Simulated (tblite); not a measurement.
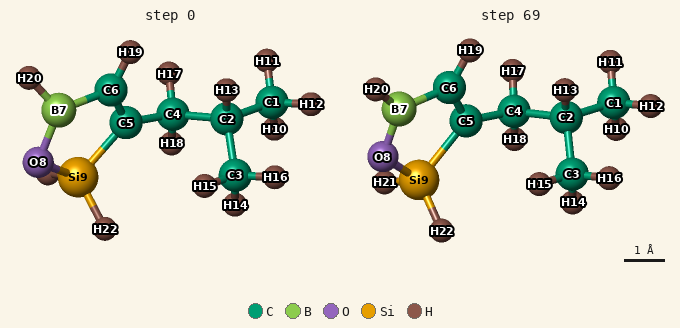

The structure of C₆H₁₃BOSi before (left) and after (right) a relaxation, at one scale.

Style: ball-and-stick. Shown from a free direction.

These are results of GFN2-xTB geometry optimisation, gas phase (tblite), not measurements. 

Describe what moved and what it gained.

Answer. The largest move after the best rigid fit is that of H20, 0.51 Å. By element the largest moves are H 0.51 Å, O 0.23 Å, C 0.13 Å, B 0.08 Å, Si 0.08 Å. Near-neighbour distances that change, for instance: B7–O8 1.471 → 1.355 Å, O8–Si9 1.730 → 1.651 Å, C5–Si9 1.829 → 1.897 Å, C1–H12 1.120 → 1.088 Å. Among the angles between lasting bonds that change: B7–O8–Si9 102.6° → 115.2°, C6–B7–H20 118.1° → 128.4°, C5–Si9–O8 99.7° → 93.0°. Among other motions, torsion angles change about B7–O8 by about 20°. The energy falls by 0.758 eV in 69 geometry steps. The run took 0.62 s on 1 thread of Arm Neoverse V1, on a shared host.
